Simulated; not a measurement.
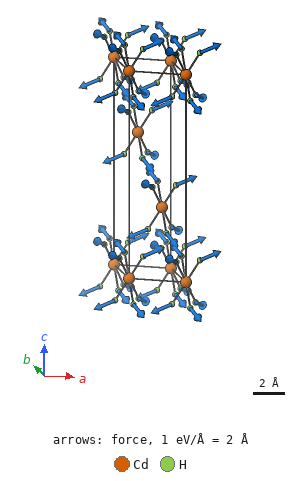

Starting geometry of a crystal of CdH6 (a generated structure, set up in R-3) (coarse preliminary run) with the computed forces as blue arrows. Style: ball-and-stick. Shown: the conventional cell (3 times the calculation's cell), slightly off an axis. Lengths and directions refer to the drawn axes.

These are results of DFT PBE, scalar-relativistic, plane waves, PAW, not measurements. (plane-wave cutoff 420 eV; k-point mesh 6 × 6 × 6; occupations gaussian; smearing width 0.1 eV; no spin polarisation; cell and atoms relaxed; force threshold 0.04 eV/Å; at most 70 steps)

Question: Is this structure relaxed? If not, where do the atoms go?

Answer: It isn't relaxed: the largest force vector, on H atoms, is 0.77 eV/Å. The final displacements follow the starting forces only in part (cosine between the two patterns 0.37). The energy falls by 1099 meV per atom in 25 accepted moves (30 points after the start). Largest force component: 0.69 eV/Å at the start, 0.018 eV/Å at the end. Pressure: 0.78 GPa at the start and 0.04 GPa at the end. The line search rejected the trial step at point 25 of the run, counted from 0. The SCF was repeated 4 times at an unchanged geometry on a basis and grid sized afresh for the cell, which shifted the energy by 30.1 meV per atom at most. The largest moves relative to the cell, 1.16 Å, are those of H atoms. Cd stays in place. Cell: a = b 3.841 → 6.287 Å (+63.7 %), c 13.931 → 20.475 Å (+47.0 %). Volume +293.8 %. Among the contacts that change: Cd–H 1.789 → 3.493 Å, H–H 1.886 → 0.752 Å. New near contacts form: H–H (1.89 → 0.75 Å). Near contacts open: Cd–H (1.79 → 3.49 Å). The space group stays R-3 (No. 148). Cost: 2 min on 1 thread of Arm Neoverse V2, on a shared host, peak memory 0.56 GiB.
